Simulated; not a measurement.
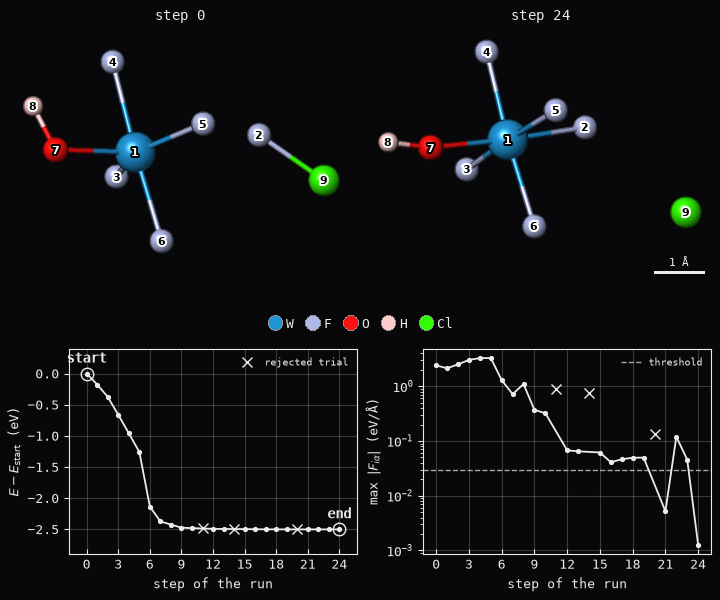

First and last geometry of a relaxation of WHOClF5 (multiplicity 2), with the history of the run. Style: ball-and-stick. Shown from a free direction.

The run was meant to prepare an end point of a later path (reaction) calculation, from a guessed geometry; whether the relaxed structure still is that end point isn't judged here.

Computed with an electronic-structure code, UKS PBE/def2-SVP.

The input:
```yaml
crystal:
  periodic: [false, false, false]
  atoms:
    - { symbol: W, position_ang: [0.081381, -0.021249, -0.282968] }
    - { symbol: F, position_ang: [0.122554, 0.445141, 2.721347] }
    - { symbol: F, position_ang: [1.839864, -0.039494, 0.312844] }
    - { symbol: F, position_ang: [0.166175, 1.881548, -0.525199] }
    - { symbol: F, position_ang: [-1.67856, 0.121529, 0.294277] }
    - { symbol: F, position_ang: [-0.008146, -1.891671, 0.047064] }
    - { symbol: O, position_ang: [0.097566, -0.027506, -2.156238] }
    - { symbol: H, position_ang: [0.146859, 0.884588, -2.537212] }
    - { symbol: Cl, position_ang: [-0.239893, -0.560485, 3.908984] }
magnetization:
  spin_polarized: true
  initial_magnetization: 1
basis:
  gaussian: { orbitals: def2-SVP }
hamiltonian:
  xc: pbe
relax:
  f_tol: 0.03
  max_steps: 50
```

Command:
```bash
dft run input.yaml --threads 4 --pin off --max-ram 5120MiB --backend cpu --events-out ev --progress --plain --runs-dir out
```

Question: What do the curves and the structures tell?

Answer: It converged. Over 21 accepted moves (24 points after the start) the energy falls by 2.501 eV. The largest force component goes from 2.4 to 0.0013 eV/Å. The line search rejected the trial steps at points 11, 14, 20 of the run, counted from 0. The forces were under the threshold at step 21 (counted from 0), but the run went on from there. The largest move after the best rigid fit is that of F2, 0.83 Å. Largest moves by element: F 0.83 Å, H 0.79 Å, Cl 0.65 Å, W 0.43 Å, O 0.37 Å. Among the contacts that change: W1–F2 3.041 → 1.881 Å, F2–Cl9 1.598 → 2.692 Å, W1–F4 1.920 → 1.874 Å, W1–F6 1.901 → 1.867 Å. New bonds form, among them: W1–F2 (3.04 → 1.88 Å). Bonds break, among them: F2–Cl9 (1.60 → 2.69 Å). Among the angles between lasting bonds that change: W1–O7–H8 112.5° → 168.0°, F3–W1–F5 143.0° → 174.8°, F5–W1–O7 108.6° → 92.6°. Cost: 2.9 min on 4 threads of Arm Neoverse V1, with other jobs on the host, peak memory 0.43 GiB.

| step | E − E(0), eV | largest force component, eV/Å | note |
| --- | --- | --- | --- |
| 0 | 0.0000 | 2.4050 |  |
| 1 | -0.1748 | 2.1366 |  |
| 2 | -0.3743 | 2.5194 |  |
| 3 | -0.6617 | 3.0364 |  |
| 4 | -0.9583 | 3.2751 |  |
| 5 | -1.2587 | 3.2740 |  |
| 6 | -2.1368 | 1.2922 |  |
| 7 | -2.3733 | 0.7189 |  |
| 8 | -2.4228 | 1.0981 |  |
| 9 | -2.4735 | 0.3704 |  |
| 10 | -2.4805 | 0.3218 |  |
| 11 | -2.4768 | 0.8788 | rejected |
| 12 | -2.4916 | 0.0674 |  |
| 13 | -2.4941 | 0.0649 |  |
| 14 | -2.4915 | 0.7498 | rejected |
| 15 | -2.4964 | 0.0617 |  |
| 16 | -2.4983 | 0.0410 |  |
| 17 | -2.4998 | 0.0464 |  |
| 18 | -2.5004 | 0.0495 |  |
| 19 | -2.5007 | 0.0498 |  |
| 20 | -2.5007 | 0.1340 | rejected |
| 21 | -2.5009 | 0.0052 |  |
| 22 | -2.5009 | 0.1198 |  |
| 23 | -2.5010 | 0.0455 |  |
| 24 | -2.5010 | 0.0013 |  |

Limits of the set-up: the start holds two separate molecules, 3.0 Å apart at their closest, whose relative position is a soft coordinate and is computed without a dispersion correction.
